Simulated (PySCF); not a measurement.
# CH$_{11}$NSi$_{4}$ (SMILES [SiH3]C[Si]N([SiH3])[SiH3]): what the fields show

The calculation's input:

```
{"job": {"kind": "nmr", "xc": "PBE0", "basis": "pcSseg-1"}, "charge": 0, "multiplicity": 1}
Si     0.484971     1.332252    -0.876054
C      1.946323     0.509515     0.033327
Si     2.331834    -1.234559    -0.573638
N     -0.936068     0.652016    -0.085765
Si    -2.502253     1.186784    -0.727966
Si    -1.065913    -0.478395     1.271939
H      1.831557     0.472237     1.130887
H      2.833583     1.126854    -0.194166
H      2.264515    -1.292512    -2.067953
H      1.329573    -2.202499    -0.032305
H      3.696854    -1.671966    -0.149277
H     -3.375399    -0.007416    -0.947836
H     -3.189870     2.092838     0.241091
H     -2.273290     1.897899    -2.017087
H      0.110426    -0.368674     2.180082
H     -1.195997    -1.885664     0.793142
H     -2.300428    -0.128775     2.041296
```

Run with:

```sh
OMP_NUM_THREADS=1 python cluster_run.py task.json out
```

Geometry: PBE0-D3(BJ)/def2-SVP.

Level of theory: PySCF, PBE0/pcSseg-1, SCF density, gas phase, non-relativistic.

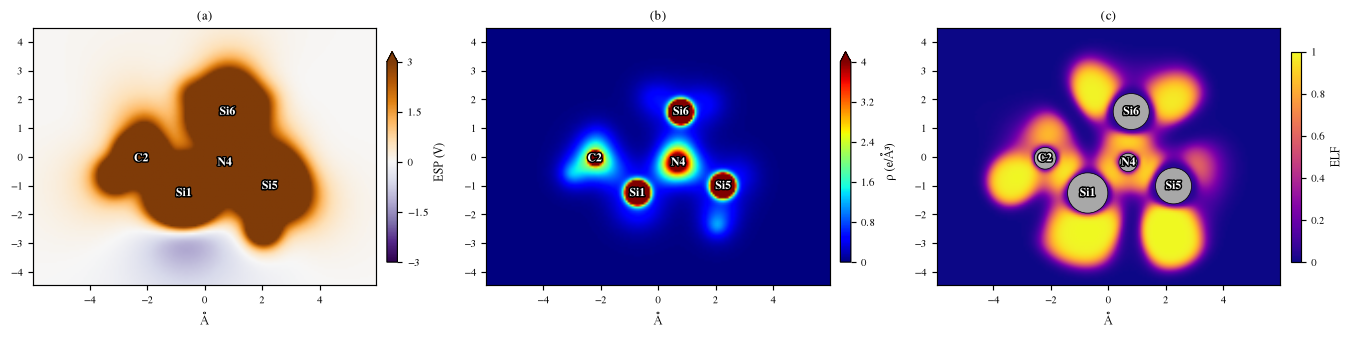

Figure 1. (a) molecular electrostatic potential; (b) total electron density; (c) electron localisation function on the plane of atoms Si5, N4 and Si6. Grey discs cover the atomic cores in the ELF map.

### What do the fields say about this system?

- The plane passes through Si, C and N nuclei.
- Si–N (1.76 Å): the density is about 0.96 e/Å³ at the midpoint; the ELF peaks at about 0.90 between the atoms; a shared but strongly polarised pair.
- C–Si (1.91 Å): the density is about 0.88 e/Å³ at the midpoint; the ELF peaks at about 0.95 between the atoms: a covalent bond.
- The ELF also peaks beside Si1, away from the bonds: lone-pair regions.
- Outside the dense part of the molecule the potential is most negative (−1.2 V) near Si1.

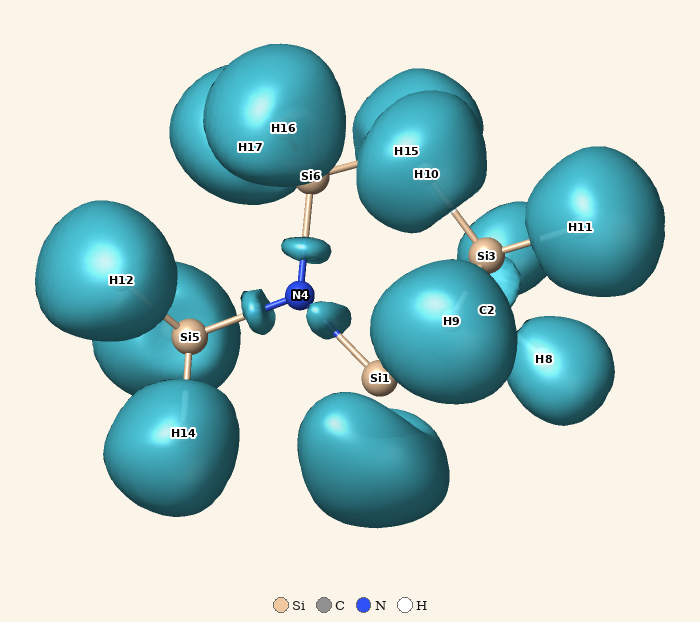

Figure 2. Isosurface of the ELF at 0.85 (cyan), seen at a tilt. Only the valence region is drawn (cores and ρ < 0.01 e/Å³ removed).

### Where are the electrons localised?

At this value the surface marks out two regions between bonded C–Si atoms (shared pairs), three regions between bonded N–Si atoms (shared pairs), eleven regions around hydrogen nuclei and one lobe on Si, pointing away from the bonds (lone pairs). Along the contacts the grid gives the following. C–Si (1.89 Å): the ELF peaks at about 0.95 between the atoms; a shared electron pair.

The PBE0/pcSseg-1 NMR shielding run behind this (17 atoms in its input) took 37 s of wall time on one thread of Arm Neoverse V2, with a peak memory of 0.92 GiB. The host was shared, so the time is rough.
